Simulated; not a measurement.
# OCH3 on Zr(0001), fcc start, 2x2 cell: work function, bands and core levels, part 2 of 4

Aim: how the adsorbate changes the work function, the valence spectrum and the core levels in OCH3 on Zr(0001), fcc start, 2x2 cell.

DFT, PBE, plane-wave PAW, default files, scalar-relativistic.

So far, work function, upper face (eV): step 2 (the clean face) 4.16.

### 3. Relaxing the atoms

System of this step: Zr16H3CO. The cell holds 21 atoms: 3 H, 1 C, 1 O and 16 Zr. Its edges and angles: a = 6.460 Å, b = 6.460 Å, c = 25.705 Å, α = 90.0°, β = 90.0°, γ = 60.0°. It derives from Zr. How the cell was made: adsorbate; added: OCH3; site: fcc; coverage 0.25 monolayer; cell: 2x2; on one face. Regions: ad, 5 atoms (3 H, 1 C and 1 O); L1, 4 atoms (4 Zr); L2, 4 atoms (4 Zr); L3, 4 atoms (4 Zr); rest, 4 atoms (4 Zr). Vacuum lies along c.

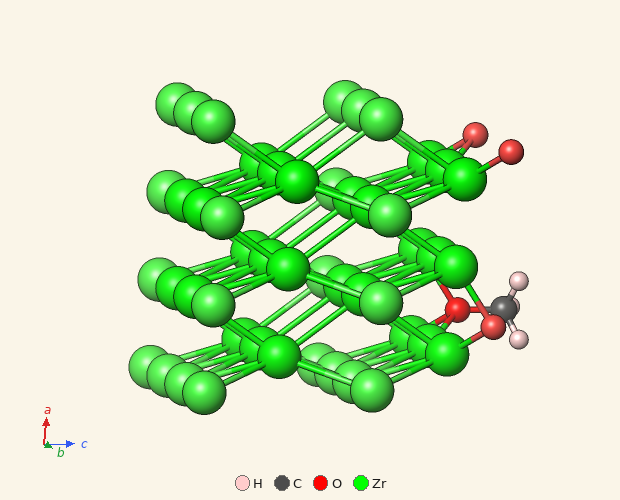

The cell of this step (hydrogen pink, carbon dark grey, oxygen red, zirconium green). Some periodic images of atoms are drawn too.

The cut or typed positions aren't at rest, and spectra shift with geometry, so the relaxation comes first. 8 atoms are held to stand for the bulk. A dipole correction cancels the field between unlike faces.

File input.yaml:

```yaml
crystal:
  lattice:
    - [6.46, 0.0, 0.0]
    - [3.23, 5.5945241084, 0.0]
    - [0.0, 0.0, 25.705]
  atoms:
    - { symbol: H, position: [0.329158982, 0.166666667, 0.708227971] }
    - { symbol: H, position: [0.011024779, 0.325750797, 0.708227971] }
    - { symbol: H, position: [0.167633235, 0.007582537, 0.708227971] }
    - { symbol: C, position: [0.167765147, 0.166666667, 0.693444855] }
    - { symbol: O, position: [0.169152264, 0.166666667, 0.638202684] }
    - { symbol: Zr, position: [0.0, 0.0, 0.593464307] }
    - { symbol: Zr, position: [0.5, 0.0, 0.593464307] }
    - { symbol: Zr, position: [0.0, 0.5, 0.593464307] }
    - { symbol: Zr, position: [0.5, 0.5, 0.593464307] }
    - { symbol: Zr, position: [0.833333333, 0.333333333, 0.492900214] }
    - { symbol: Zr, position: [0.333333333, 0.333333333, 0.492900214] }
    - { symbol: Zr, position: [0.833333333, 0.833333333, 0.492900214] }
    - { symbol: Zr, position: [0.333333333, 0.833333333, 0.492900214] }
    - { symbol: Zr, position: [0.0, 0.0, 0.392336121] }
    - { symbol: Zr, position: [0.5, 0.0, 0.392336121] }
    - { symbol: Zr, position: [0.0, 0.5, 0.392336121] }
    - { symbol: Zr, position: [0.5, 0.5, 0.392336121] }
    - { symbol: Zr, position: [0.833333333, 0.333333333, 0.291772029] }
    - { symbol: Zr, position: [0.333333333, 0.333333333, 0.291772029] }
    - { symbol: Zr, position: [0.833333333, 0.833333333, 0.291772029] }
    - { symbol: Zr, position: [0.333333333, 0.833333333, 0.291772029] }
kpoints:
  mp_grid: { grid: [6, 6, 1] }
scf:
  occupations: { method: fermi_dirac, width: 0.05 }
  n_extra_bands: 16
hamiltonian:
  xc: pbe
  pseudopotentials: { kind: paw }
output:
  forces: true
  write_potential: true
  volumetric_format: []
efield:
  axis: 3
  dipole_correction: true
relax:
  f_tol: 0.03
  max_steps: 45
  constraints: [{ sites: [13, 14, 15, 16, 17, 18, 19, 20] }]
```

Run with:

```bash
$ dft run input.yaml --threads 8 --pin off --max-ram 20480MiB --backend cpu --events-out ev --progress --plain --runs-dir out
```

Numbers of over 12 decimals in the logs are rounded to 6 here.

The program printed:

```text
[...]
Crystal: 21 atoms, lattice volume = 928.995 Å³
Basis set: ecut = 420 eV, 18133 PW (Γ), exchange–correlation on 90×90×360 points (8 copies of the dense FFT grid, shifted against one another)
Bands: 119, of which v1, the nominal top of the filled ones, is band 103 counted from 1 (102 counted from 0)
Symmetry: 1 space group operations
[...]
k-points: 20 of 36 (time reversal used)
[...]
SCF iter   1: F=—  HF=-67802.436543 eV  |F-HF|=—  |Δ(HF+E_count)|=         —  Δρ=8.54e-3  dr2=3.16e1  ethr=1.77e-3  p=0.318 e·Å  D=6.19e-2 V/Å  ΔV_dip=-1.59 eV  dr2_dipole=1.98e1  V_vac-E_F(+/−)=2.69/4.29 eV  ⟨swp⟩=7.8  Hψ=10556  notcnv=0
[...]
SCF iter   7: F=-67802.096206 eV  HF=-67802.096211 eV  |F-HF|=4.30e-6  |Δ(HF+E_count)|=   1.67e-6  Δρ=1.76e-5  dr2=6.92e-6  ethr=1.10e-8  p=0.232 e·Å  D=4.52e-2 V/Å  ΔV_dip=-1.16 eV  dr2_dipole=6.19e-7  V_vac-E_F(+/−)=3.03/4.19 eV  ⟨swp⟩=13.9  Hψ=23912  notcnv=0
[...]
SCF 1 converged in 7 iterations: F = -67802.096206 eV  dr2 = 6.92e-6
[...]
relax step   1: F+E_penalty+E_count = -67802.09620625 eV  Δ(F+E_penalty+E_count) = +0.000e0 eV  max|allowed force component| = 9.612e-1 eV/Å  Δτ_max = 0.0000 Å  (7 SCF iters, dr2 threshold 2.25e-5 eV, accepted)
[...]
SCF iter   6: F=-67802.333046 eV  HF=-67802.333051 eV  |F-HF|=4.65e-6  |Δ(HF+E_count)|=   1.19e-5  Δρ=3.42e-5  dr2=1.95e-5  ethr=2.82e-8  p=0.243 e·Å  D=4.73e-2 V/Å  ΔV_dip=-1.22 eV  dr2_dipole=8.63e-7  V_vac-E_F(+/−)=2.99/4.21 eV  ⟨swp⟩=12.4  Hψ=23620  notcnv=0
[...]
SCF 2 converged in 6 iterations: F = -67802.333046 eV  dr2 = 1.95e-5
[...]
relax step   2: F+E_penalty+E_count = -67802.33304638 eV  Δ(F+E_penalty+E_count) = -2.368e-1 eV  max|allowed force component| = 5.084e-1 eV/Å  Δτ_max = 0.1949 Å  (6 SCF iters, dr2 threshold 5.77e-5 eV, accepted)
[...]
SCF iter   6: F=-67802.387897 eV  HF=-67802.387899 eV  |F-HF|=2.08e-6  |Δ(HF+E_count)|=   1.62e-5  Δρ=2.28e-5  dr2=7.99e-6  ethr=7.88e-9  p=0.236 e·Å  D=4.60e-2 V/Å  ΔV_dip=-1.18 eV  dr2_dipole=1.26e-8  V_vac-E_F(+/−)=3.02/4.20 eV  ⟨swp⟩=13.6  Hψ=24548  notcnv=0
[...]
SCF 3 converged in 6 iterations: F = -67802.387897 eV  dr2 = 7.99e-6
relax step   3: F+E_penalty+E_count = -67802.38789738 eV  Δ(F+E_penalty+E_count) = -5.485e-2 eV  max|allowed force component| = 2.384e-1 eV/Å  Δτ_max = 0.1077 Å  (6 SCF iters, dr2 threshold 1.62e-5 eV, accepted)
[... from here on, the SCF cycles and remarks between the steps are left out ...]
relax step   4: F+E_penalty+E_count = -67802.39179867 eV  Δ(F+E_penalty+E_count) = -3.901e-3 eV  max|allowed force component| = 1.759e-1 eV/Å  Δτ_max = 0.0593 Å  (5 SCF iters, dr2 threshold 1.25e-5 eV, accepted)
relax step   5: F+E_penalty+E_count = -67802.39347477 eV  Δ(F+E_penalty+E_count) = -1.676e-3 eV  max|allowed force component| = 1.430e-2 eV/Å  Δτ_max = 0.0578 Å  (4 SCF iters, dr2 threshold 6.80e-6 eV, accepted)
relax step   6: F+E_penalty+E_count = -67802.39347547 eV  Δ(F+E_penalty+E_count) = -7.011e-7 eV  max|allowed force component| = 1.456e-2 eV/Å  Δτ_max = 0.0000 Å  (4 SCF iters, accepted)
relax step   7: F+E_penalty+E_count = -67802.39161236 eV  Δ(F+E_penalty+E_count) = +1.863e-3 eV  max|allowed force component| = 2.813e-1 eV/Å  Δτ_max = 0.1322 Å  (7 SCF iters, rejected (line search))
relax step   8: F+E_penalty+E_count = -67802.39446315 eV  Δ(F+E_penalty+E_count) = -9.877e-4 eV  max|allowed force component| = 3.474e-2 eV/Å  Δτ_max = 0.0604 Å  (6 SCF iters, accepted)
relax step   9: F+E_penalty+E_count = -67802.39426185 eV  Δ(F+E_penalty+E_count) = +2.013e-4 eV  max|allowed force component| = 1.632e-1 eV/Å  Δτ_max = 0.0975 Å  (6 SCF iters, dr2 threshold 1.21e-6 eV, rejected (line search))
relax step  10: F+E_penalty+E_count = -67802.39400323 eV  Δ(F+E_penalty+E_count) = +4.599e-4 eV  max|allowed force component| = 9.142e-2 eV/Å  Δτ_max = 0.0488 Å  (6 SCF iters, rejected (line search))
relax step  11: F+E_penalty+E_count = -67802.39487840 eV  Δ(F+E_penalty+E_count) = -4.152e-4 eV  max|allowed force component| = 5.077e-3 eV/Å  Δτ_max = 0.0236 Å  (7 SCF iters, accepted)
relax step  12: F+E_penalty+E_count = -67802.39548186 eV  Δ(F+E_penalty+E_count) = -6.035e-4 eV  max|allowed force component| = 3.578e-2 eV/Å  Δτ_max = 0.0488 Å  (6 SCF iters, accepted)
relax step  13: F+E_penalty+E_count = -67802.39567737 eV  Δ(F+E_penalty+E_count) = -1.955e-4 eV  max|allowed force component| = 1.112e-1 eV/Å  Δτ_max = 0.0733 Å  (6 SCF iters, accepted)
relax step  14: F+E_penalty+E_count = -67802.39638624 eV  Δ(F+E_penalty+E_count) = -7.089e-4 eV  max|allowed force component| = 4.882e-2 eV/Å  Δτ_max = 0.0142 Å  (4 SCF iters, dr2 threshold 1.24e-5 eV, accepted)
relax step  15: F+E_penalty+E_count = -67802.39671423 eV  Δ(F+E_penalty+E_count) = -3.280e-4 eV  max|allowed force component| = 7.462e-3 eV/Å  Δτ_max = 0.0253 Å  (6 SCF iters, accepted)
SCF iter   1: F=—  HF=-67802.397841 eV  |F-HF|=—  |Δ(HF+E_count)|=         —  Δρ=1.68e-3  dr2=9.16e-3  ethr=4.92e-5  p=0.239 e·Å  D=4.66e-2 V/Å  ΔV_dip=-1.20 eV  dr2_dipole=3.61e-5  V_vac-E_F(+/−)=3.00/4.20 eV  ⟨swp⟩=3.0  Hψ=4095  notcnv=0
[...]
SCF iter   6: F=-67802.397003 eV  HF=-67802.397003 eV  |F-HF|=1.50e-9  |Δ(HF+E_count)|=   1.73e-9  Δρ=8.50e-7  dr2=1.39e-8  ethr=4.88e-11  p=0.239 e·Å  D=4.66e-2 V/Å  ΔV_dip=-1.20 eV  dr2_dipole=5.79e-9  V_vac-E_F(+/−)=3.00/4.20 eV  ⟨swp⟩=9.3  Hψ=18179  notcnv=0
[...]
SCF 16 converged in 6 iterations: F = -67802.397003 eV  dr2 = 1.39e-8
relax step  16: F+E_penalty+E_count = -67802.39700271 eV  Δ(F+E_penalty+E_count) = -2.885e-4 eV  max|allowed force component| = 1.475e-2 eV/Å  Δτ_max = 0.0467 Å  (6 SCF iters, accepted)
NSCF: frozen V_eff on 20 k-points
[...]
SCF converged after 6 iterations
Free energy (F): -67802.397003 eV
[...]
Internal energy: -67802.171634 eV  (E = F + TS)
E sigma→0 (E₀):  -67802.284318 eV
Entropy (-TS):   -0.225369 eV (-10.732 meV/atom)
Fermi energy:    3.844776 eV
Dipole field:    D = 0.046595 V/Å  (p = 0.239215 e·Å, saw-weighted, corrected)
Work function:   Φ+ = 3.0050 eV   Φ− = 4.2024 eV
[...]
--- Forces (eV/Å), atoms counted from 1 ---
  atom   1  H     -0.00701211     0.00138607    -0.00466484
  atom   2  H      0.00223499    -0.00714933    -0.00485991
  atom   3  H      0.00464917     0.00528457    -0.00452212
  atom   4  C      0.00018396     0.00040696     0.01474781
  atom   5  O     -0.00084030     0.00016678    -0.00183859
  atom   6  Zr    -0.00844838    -0.00534070     0.00053417
  atom   7  Zr     0.00950941    -0.00522386    -0.00028602
  atom   8  Zr     0.00007171     0.01047534     0.00024810
  atom   9  Zr    -0.00015186     0.00000017    -0.00295504
  atom  10  Zr    -0.00241765     0.00164677     0.00090741
  atom  11  Zr     0.00253151     0.00114053     0.00099609
  atom  12  Zr    -0.00029488     0.00003693     0.00087243
  atom  13  Zr    -0.00012183    -0.00281293     0.00098297
  atom  14  Zr     0.03210194     0.01751826    -0.54816895
  atom  15  Zr    -0.03129470     0.01906665    -0.54798066
  atom  16  Zr    -0.00078519    -0.03659921    -0.54810270
  atom  17  Zr     0.00001060     0.00000718    -0.50248245
  atom  18  Zr    -0.03613815     0.02123766     0.55364537
  atom  19  Zr     0.03649432     0.02069893     0.55371534
  atom  20  Zr     0.00005139    -0.00000407     0.48552816
  atom  21  Zr    -0.00033747    -0.04194139     0.55369206
  max |Σ_I F_I| component: 8.64e-6 eV/Å
--- Band table (eV; the first three rows and the last of 20) ---
  k-point 0: bands = [... 99 lower, 3.9211, 4.0908, 4.3608, 4.4522, 4.5113, 4.5113, 4.6532, 4.6533, ... 12 higher]
  k-point 1: bands = [... 99 lower, 3.9150, 4.0467, 4.1746, 4.2178, 4.2883, 4.3105, 4.4570, 4.4919, ... 12 higher]
  k-point 2: bands = [... 99 lower, 3.7233, 3.7999, 3.8650, 3.8978, 3.9484, 3.9713, 4.0833, 4.1696, ... 12 higher]
  k-point 19: bands = [... 99 lower, 3.4945, 3.5221, 3.5642, 3.6700, 3.7055, 3.8080, 3.8666, 3.9803, ... 12 higher]
--- Relaxed structure (16 steps of the walk, 13 accepted, 0 SCFs on fresh bases) ---
  F+E_penalty+E_count = -67802.39700271 eV   max|allowed force component| = 1.475e-2 eV/Å
  atoms:
    - { symbol: H, position: [0.351416, 0.087667, 0.712106] }
    - { symbol: H, position: [0.060888, 0.351432, 0.712098] }
    - { symbol: H, position: [0.087652, 0.060903, 0.712093] }
    - { symbol: C, position: [0.166663, 0.166665, 0.697768] }
    - { symbol: O, position: [0.166706, 0.166660, 0.641524] }
    - { symbol: Zr, position: [-0.00143442, -0.00159852, 0.592506] }
    - { symbol: Zr, position: [0.503040, -0.00143692, 0.592510] }
    - { symbol: Zr, position: [-0.00160008, 0.503030, 0.592507] }
    - { symbol: Zr, position: [0.500029, 0.499997, 0.587980] }
    - { symbol: Zr, position: [0.837440, 0.331194, 0.496504] }
    - { symbol: Zr, position: [0.331215, 0.331383, 0.496507] }
    - { symbol: Zr, position: [0.833350, 0.833330, 0.495526] }
    - { symbol: Zr, position: [0.331390, 0.837418, 0.496506] }
    - { symbol: Zr, position: [0.0, 0.0, 0.392336121] }
    - { symbol: Zr, position: [0.5, 0.0, 0.392336121] }
    - { symbol: Zr, position: [0.0, 0.5, 0.392336121] }
    - { symbol: Zr, position: [0.5, 0.5, 0.392336121] }
    - { symbol: Zr, position: [0.833333, 0.333333333, 0.291772029] }
    - { symbol: Zr, position: [0.333333, 0.333333333, 0.291772029] }
    - { symbol: Zr, position: [0.833333, 0.833333333, 0.291772029] }
    - { symbol: Zr, position: [0.333333, 0.833333333, 0.291772029] }
```

Elapsed: 6.4 min, on 8 threads of Arm Neoverse V2, shared host; peak memory 4.6 GiB.

This run has no spin polarisation although its electron count is odd.

The steps of the relaxation:

```tsv
step	energy less that of the first step (eV)	largest force component (eV/Å)
1	0.0000	0.9612
2	-0.2368	0.5084
3	-0.2917	0.2384
4	-0.2956	0.1759
5	-0.2973	0.0143
6	-0.2973	0.0146
7	-0.2954	0.2813
8	-0.2983	0.0347
9	-0.2981	0.1632
10	-0.2978	0.0914
11	-0.2987	0.0051
12	-0.2993	0.0358
13	-0.2995	0.1112
14	-0.3002	0.0488
15	-0.3005	0.0075
16	-0.3008	0.0147
```

Relaxation steps 7, 9, 10 were tried and not accepted.

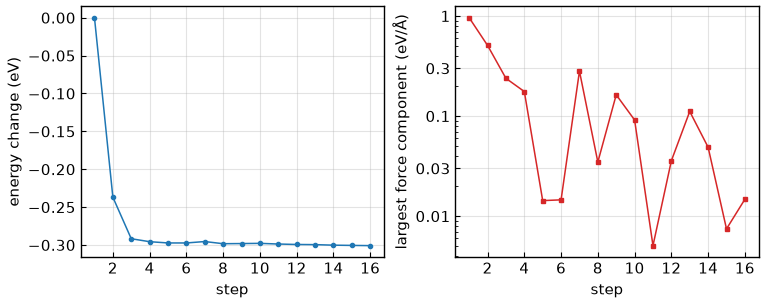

Energy and largest force along the relaxation.

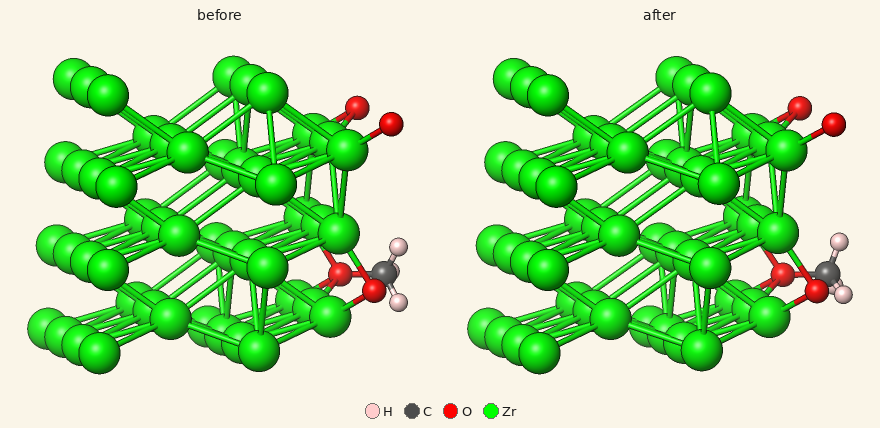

The structure before and after the relaxation, drawn at the same scale.

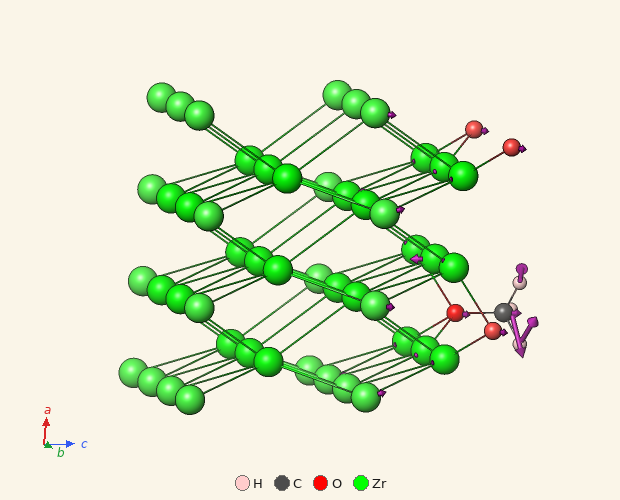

Displacements in the relaxation, exaggerated; the longest in the cell stands for 0.47 Å. Some periodic images of atoms are drawn too.

The atoms that moved most (Å):

```tsv
atom	dx	dy	dz	length
H1	-0.111	-0.442	0.100	0.467
H3	-0.344	0.298	0.099	0.466
H2	0.405	0.144	0.099	0.441
Zr9	0.000	0.000	-0.141	0.141
C4	-0.007	0.000	0.111	0.111
Zr11	-0.020	-0.011	0.093	0.095
Zr13	0.001	0.023	0.093	0.095
Zr10	0.020	-0.012	0.093	0.095
```

The relaxed structure:

```cif
data_structure
_symmetry_space_group_name_H-M 'P 1'
_symmetry_Int_Tables_number 1
_cell_length_a 6.4600
_cell_length_b 6.4600
_cell_length_c 25.7050
_cell_angle_alpha 90.000
_cell_angle_beta 90.000
_cell_angle_gamma 60.000
_cell_volume 928.99
loop_
_atom_site_label
_atom_site_type_symbol
_atom_site_fract_x
_atom_site_fract_y
_atom_site_fract_z
_atom_site_occupancy
H1 H 0.35142 0.08767 0.71211 1
H2 H 0.06089 0.35143 0.71210 1
H3 H 0.08765 0.06090 0.71209 1
C4 C 0.16666 0.16667 0.69777 1
O5 O 0.16671 0.16666 0.64152 1
Zr6 Zr 0.99857 0.99840 0.59251 1
Zr7 Zr 0.50304 0.99856 0.59251 1
Zr8 Zr 0.99840 0.50303 0.59251 1
Zr9 Zr 0.50003 0.50000 0.58798 1
Zr10 Zr 0.83744 0.33119 0.49650 1
Zr11 Zr 0.33121 0.33138 0.49651 1
Zr12 Zr 0.83335 0.83333 0.49553 1
Zr13 Zr 0.33139 0.83742 0.49651 1
Zr14 Zr 0.00000 0.00000 0.39234 1
Zr15 Zr 0.50000 0.00000 0.39234 1
Zr16 Zr 0.00000 0.50000 0.39234 1
Zr17 Zr 0.50000 0.50000 0.39234 1
Zr18 Zr 0.83333 0.33333 0.29177 1
Zr19 Zr 0.33333 0.33333 0.29177 1
Zr20 Zr 0.83333 0.83333 0.29177 1
Zr21 Zr 0.33333 0.83333 0.29177 1
```

Numbers from this step:

* free energy: -67802.3970 eV
* energy at zero smearing: -67802.2843 eV
* smearing term TS: 0.2254 eV
* Fermi energy: 3.845 eV
* symmetry operations: 1
* work function, upper face: 3.004 eV
* work function, lower face: 4.203 eV

The relaxation ends 14 meV an atom lower, with a largest force component of 0.015 eV/Å on the free atoms. Between step 2 and this run (21 atoms) the value for the work function, upper face moves from 4.16 eV to 3.00 eV (-28 %).

(Part 2 of 4 ends here.)

[Logs are printed without paths, hosts, clocks, repeated set-up lines and the standing remarks that a program may print on its own settings, such as how far it seeks lower states.]

[Hosts, paths, dates, database ids (printed as entryN), source tags and the programs' standing remarks are cut or masked in the printed files.]

[Maps of the electrostatic potential energy from the program leave out the sawtooth potential of an applied field or a dipole correction, so their vacuum need not be flat; work functions include it.]
